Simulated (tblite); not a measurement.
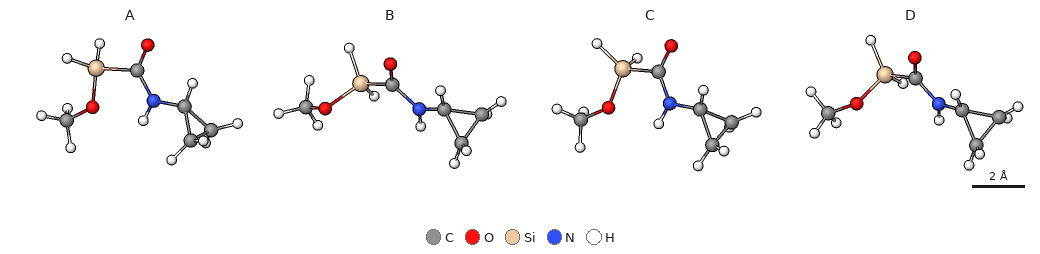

4 geometries from one relaxation of C$_{5}$H$_{11}$NO$_{2}$Si, in shuffled order. A ball-and-stick model, seen at a tilt.

These are results of tblite, GFN2-xTB geometry optimisation, gas phase, not measurements. 

Put them in the order of the run, from the start to the converged end.

B, D, C, A. They are steps 0, 100, 141, 233, at +122.6 kJ/mol, +14.3 kJ/mol, +6.36 kJ/mol relative to the last. After 233 geometry steps the energy has fallen by 122.6 kJ/mol. An H atom moves most after the best rigid fit: 2.48 Å. Largest moves by element: H 2.48 Å, O 1.22 Å, C 0.99 Å, Si 0.70 Å, N 0.42 Å. Near-neighbour distances that change, for instance: O–Si 1.737 → 1.629 Å, C–Si 1.818 → 1.907 Å, C–N 1.431 → 1.349 Å, C–H 1.133 → 1.080 Å. Among the angles between lasting bonds that change: C–O–Si 104.3° → 127.1°, O–Si–C 112.9° → 102.1°, C–N–C 116.4° → 123.9°. Groups turn about C–Si by about 90°.

Time and hardware: the GFN2-xTB geometry optimisation behind this (20 atoms in its input) took 1.6 s on one thread of Arm Neoverse V2, with a peak memory of 0.18 GiB. The host was shared with other jobs, which can slow a run.
